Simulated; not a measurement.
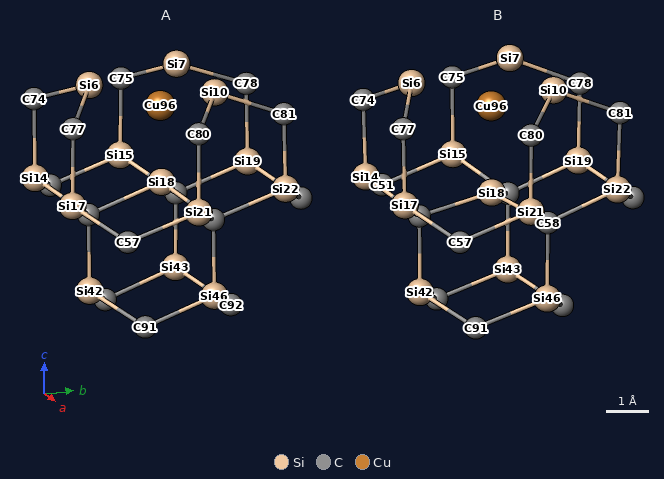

Two geometries of a defect cell of composition Si₄₈C₄₇Cu, drawn at one scale. One is the start of a relaxation, the other its converged end. Style: ball-and-stick. Shown: the atoms within 4.2 Å of the atom that moves most (axes of the cell of the calculation (origin shifted)), slightly off an axis.

Computed with an electronic-structure code, DFT, PBEsol, PAW, plane waves. Settings: plane-wave cutoff 420 eV; k-point mesh 1 × 1 × 1; mesh shifted by (0.25, 0.25, 0.25); collinear spin; atoms relaxed in a fixed cell; force threshold 0.03 eV/Å; at most 80 steps.

Q: Which one is relaxed?

A: Structure B is the relaxed one. Over 3 geometry steps the energy falls by 4.761 eV per cell of the calculation. The largest force component goes from 7.4 to 0.021 eV/Å. The largest move is that of a Si atom, 0.26 Å roughly along −c. By element the largest moves are Si 0.26 Å, C 0.11 Å, Cu 0.03 Å. The cell doesn't change. Near-neighbour distances that change, for instance: Si–Si 3.045 → 3.474 Å, Si–Si 3.074 → 3.478 Å, Si–Si 3.042 → 3.441 Å, Si–Si 3.104 → 3.486 Å. Among the angles between lasting bonds that change: C–Si–C 106.5° → 114.6°, Si–C–Si 110.9° → 103.2°, C–Si–C 107.8° → 114.5°.

The PBEsol relaxation behind this (96 atoms in its input) took 4.1 s (wall time) on one NVIDIA GB200 GPU, with 8 threads of Arm Neoverse V2. Launch command: `dft run in.yaml --threads 8 --pin off --max-ram 118750MiB --runs-dir r --events-out ev --progress --plain --backend cuda --devices 0, --max-vram 170GiB`. The host was shared, so the time is rough. The program was a development build.
